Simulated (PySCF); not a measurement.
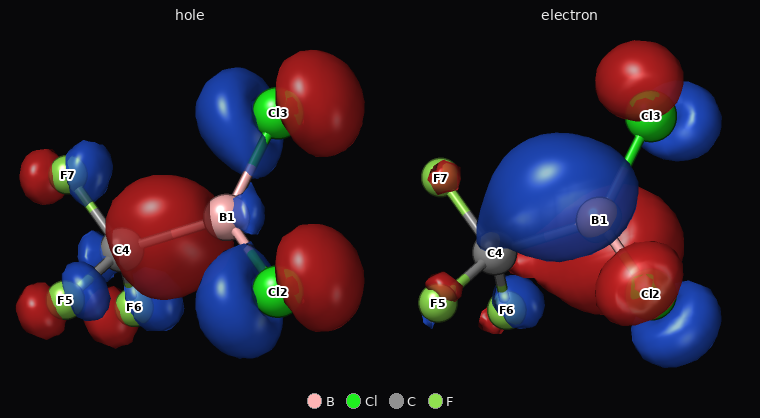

*BCl2(CF3) (CBCl₂F₃). Leading natural transition orbital pair of T₁ (TDA triplet states); the surfaces enclose about 70 % of each orbital's density.*

PySCF calculation, M06-2X/def2-SVP, gas phase; geometry: GFN2-xTB. No frequency check shows the geometry to be a minimum. GFN2-xTB bond lengths at metals and heavier atoms can be off by up to 0.1 Å and shapes distorted, which carries into these values. Without diffuse functions Rydberg states are missing, so the states' numbers hold for this basis only.

Give its energy and the atoms that hole and electron lie on.

Answer. 5.58 eV (222 nm), spin-forbidden from the singlet ground state; the leading pair carries 100 %; hole on Cl2 and Cl3 (24 % each), C4 (21 %) and B1 (14 %), electron on B1 (50 %), Cl2 and Cl3 (17 % each) and C4 (9 %); their centroids lie 0.3 Å apart. In canonical orbitals it is mainly HOMO → LUMO (98 %). The HOMO–LUMO gap is 9.80 eV.

Timing: the PySCF run behind this (7 atoms in its input) took 2.5 min on one thread of Intel Xeon Platinum 8488C (Sapphire Rapids). The host was shared with other jobs, which can slow a run.
